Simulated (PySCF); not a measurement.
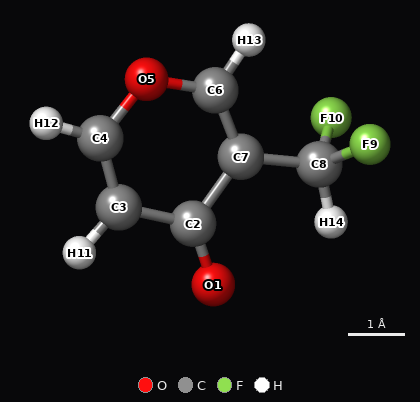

Fig. 1: The structure (ball-and-stick view, seen at a tilt; atoms are numbered from 1 in the order of the input). Bond lengths as drawn: C–C 1.34 to 1.50 Å, C–F 1.36 Å, C–H 1.08 to 1.10 Å and C–O 1.21 to 1.34 Å.

## Excited-state calculation of C₆H₄F₂O₂

System: C₆H₄F₂O₂, SMILES O=c1ccocc1C(F)F.
Method: TDDFT PBE0/def2-SVPD, vertical, gas phase, core orbitals frozen in the response (PySCF 2.14.0).

The geometry comes from this level: GFN2-xTB.

Log
```
coarse grid: 13344 points
cycle   1  E = -579.8347375545  dE =  1.980e+00  |g| = 1.021e+00  |ddm| = 7.728e+00
cycle   2  E = -579.1005960172  dE =  7.341e-01  |g| = 2.091e+00  |ddm| = 7.122e+00
cycle   3  E = -580.0172155072  dE = -9.166e-01  |g| = 3.655e-01  |ddm| = 6.153e+00
cycle   4  E = -580.0424813290  dE = -2.527e-02  |g| = 1.323e-01  |ddm| = 7.448e-01
cycle   5  E = -580.0452690471  dE = -2.788e-03  |g| = 5.442e-02  |ddm| = 2.674e-01
cycle   6  E = -580.0458986892  dE = -6.296e-04  |g| = 1.468e-02  |ddm| = 1.109e-01
cycle   7  E = -580.0459503115  dE = -5.162e-05  |g| = 4.581e-03  |ddm| = 3.846e-02
cycle   8  E = -580.0459542980  dE = -3.987e-06  |g| = 1.200e-03  |ddm| = 1.027e-02
final grid: 134360 points
cycle   9  E = -580.1382669185  dE = -2.060e-05  |g| = 1.393e-02  |ddm| = 1.798e-01
cycle  10  E = -580.1381708262  dE =  9.609e-05  |g| = 2.627e-02  |ddm| = 6.517e-02
cycle  11  E = -580.1383033471  dE = -1.325e-04  |g| = 2.738e-03  |ddm| = 4.491e-02
cycle  12  E = -580.1383047130  dE = -1.366e-06  |g| = 4.601e-04  |ddm| = 4.118e-03
cycle  13  E = -580.1383047431  dE = -3.010e-08  |g| = 2.400e-04  |ddm| = 1.177e-03
cycle  14  E = -580.1383047565  dE = -1.342e-08  |g| = 7.771e-05  |ddm| = 6.216e-04
cycle  15  E = -580.1383047581  dE = -1.568e-09  |g| = 1.241e-05  |ddm| = 2.013e-04
cycle  16  E = -580.1383047581  dE = -3.365e-11  |g| = 4.766e-06  |ddm| = 4.006e-05
```

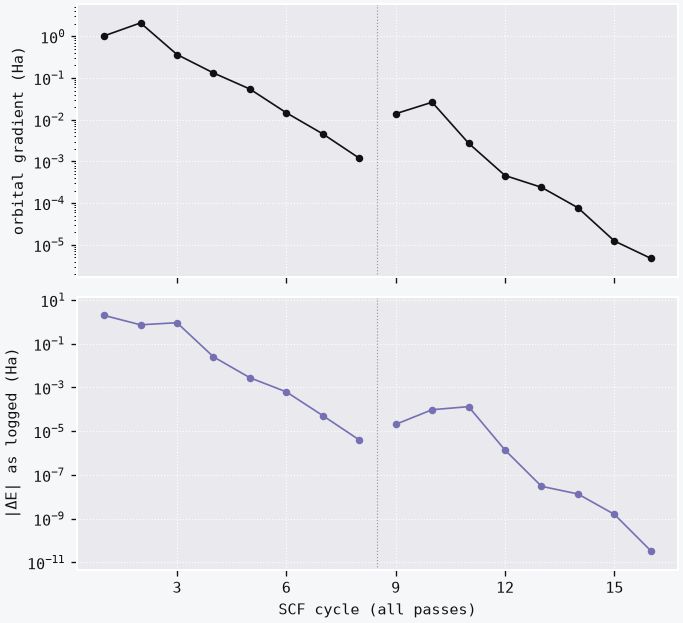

Fig. 2: Convergence of the self-consistent field: orbital gradient and size of the energy change against the SCF cycle. The dotted line marks the change from a coarse to the final integration grid. The first 8 cycles use a coarse grid, the final grid takes over at cycle 9, and the field converges after 16 cycles in all.

```
converged SCF energy = -580.1383047581

Static polarisability (au): isotropic 75.163, principal 49.600 82.713 93.175

Singlet excitations
state   eV       nm        f      main configurations
  1   4.1380    299.6   0.00001   H->L 0.95
  2   4.8633    254.9   0.00025   H->L+1 0.96
  3   5.4238    228.6   0.04249   H-1->L+1 0.85, H-1->L 0.13
  4   5.6945    217.7   0.12635   H-1->L 0.70, H-2->L+1 0.14, H-1->L+1 0.13
  5   6.4963    190.9   0.10736   H-2->L 0.95
  6   7.0238    176.5   0.00020   H-3->L 0.81, H-3->L+1 0.16

Triplet excitations (Tamm-Dancoff, eV): 3.6986 3.7782
```

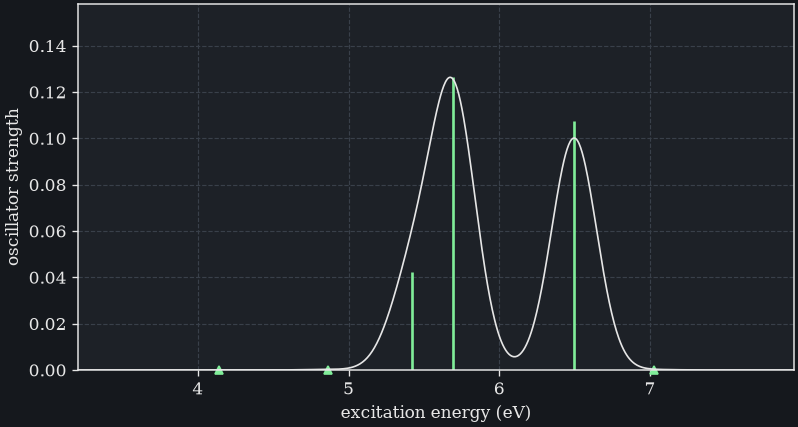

Fig. 3: Computed excitations as sticks (degenerate states added up, dark ones marked on the axis), with a Gaussian envelope of 0.35 eV full width at half maximum, scaled to the tallest. Of the 6 states the lowest lies at 4.14 eV (f = 0.000); the strongest line is at 5.69 eV, or 218 nm (f = 0.126).

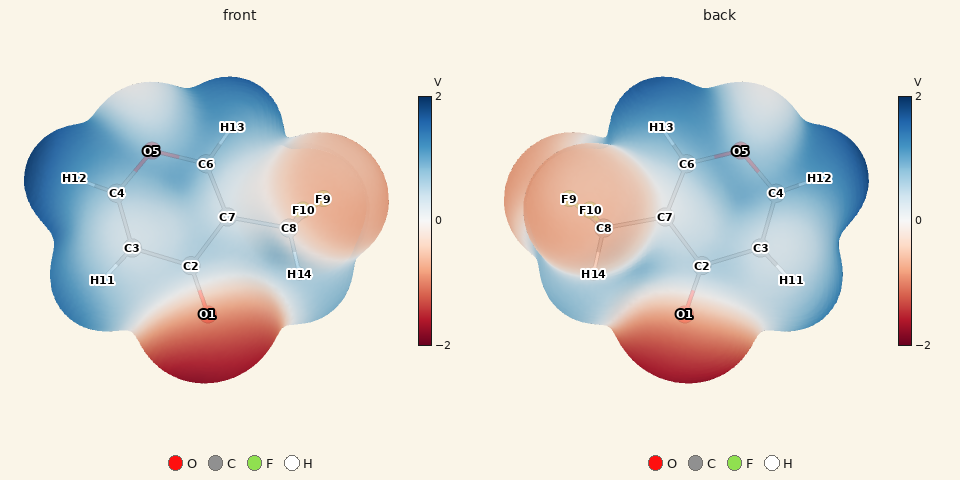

Fig. 4: The molecular electrostatic potential painted on the density surface at 0.002 e/bohr³, seen at a tilt and from behind; the colour scale runs from red (negative) to blue (positive). Its dipole moment is 4.34 D.

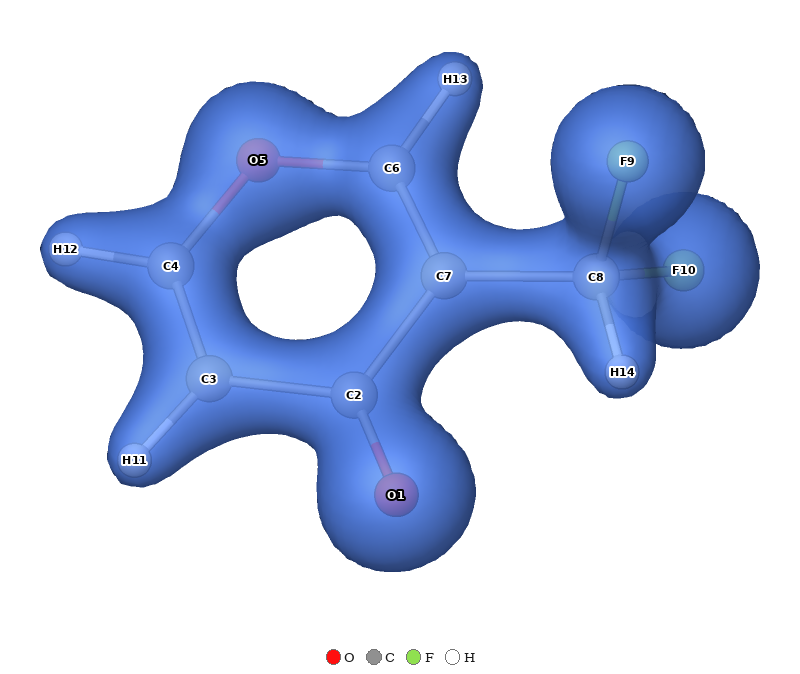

Fig. 5: Isosurface of the electron density at 1 e/Å³ (blue), seen at a tilt. At this value the surface is in one piece. On the grid the lowest density along these lines, outside the cores, is 2.8 e/Å³ (C–O, 1.21 Å), 2.3 e/Å³ (C–C, 1.34 Å), 1.7 e/Å³ (C–F, 1.36 Å) and 1.9 e/Å³ (C–H, 1.08 Å).

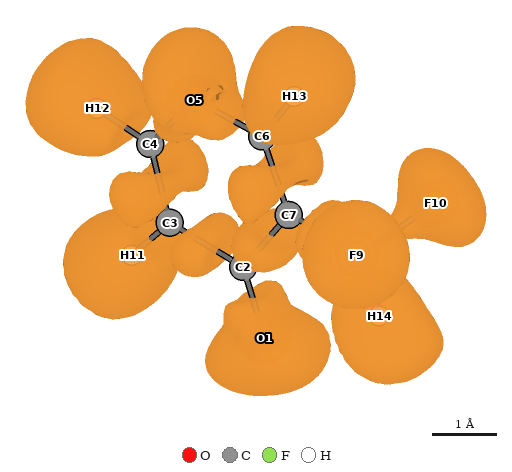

Fig. 6: Isosurface of the electron localisation function at 0.75 (orange), seen at a tilt. Only the valence region is drawn (cores and ρ < 0.01 e/Å³ removed). Profiles from the grid: C–O (1.21 Å): the ELF peaks at about 0.90 between the atoms; a double or triple bond. C–C (1.34 Å): the ELF peaks at about 0.95 between the atoms; a multiple bond by its length, whose ELF region spreads away from the axis.

This output came from the following input.

The input
```
{"job": {"kind": "uv", "xc": "PBE0", "basis": "def2-SVPD", "nstates": 6, "ntriplets": 2}, "charge": 0, "multiplicity": 1}
O      0.364466    -2.182130    -0.593712
C     -0.177934    -1.135432    -0.299717
C     -1.625460    -0.944531    -0.216038
C     -2.151115     0.246514     0.105169
O     -1.424829     1.343043     0.377759
C     -0.098002     1.236454     0.327458
C      0.556447     0.101343     0.014575
C      2.057420     0.066043    -0.023521
F      2.584641     0.409006     1.180526
F      2.544790     0.976016    -0.906808
H     -2.257597    -1.791855    -0.423972
H     -3.212257     0.441367     0.174496
H      0.408092     2.163607     0.563781
H      2.430660    -0.929919    -0.302162
```

The first line tells a small driver script what to run in PySCF; the rest is the geometry in Å.

Command:
```bash
OMP_NUM_THREADS=1 python <driver script> task.json out
```

Summary

```csv
quantity,value
outcome,converged
total energy,−580.138305 hartree
HOMO,−7.72 eV
LUMO,−1.72 eV
dipole moment,4.34 D
mean polarisability,75.16 a.u.
lowest singlet excitation,4.14 eV
hardware,"1 CPU thread, shared host"
wall time,54 s
peak memory,0.92 GiB
```

Hardware used: one thread of Arm Neoverse V1. The machine was shared with other jobs.
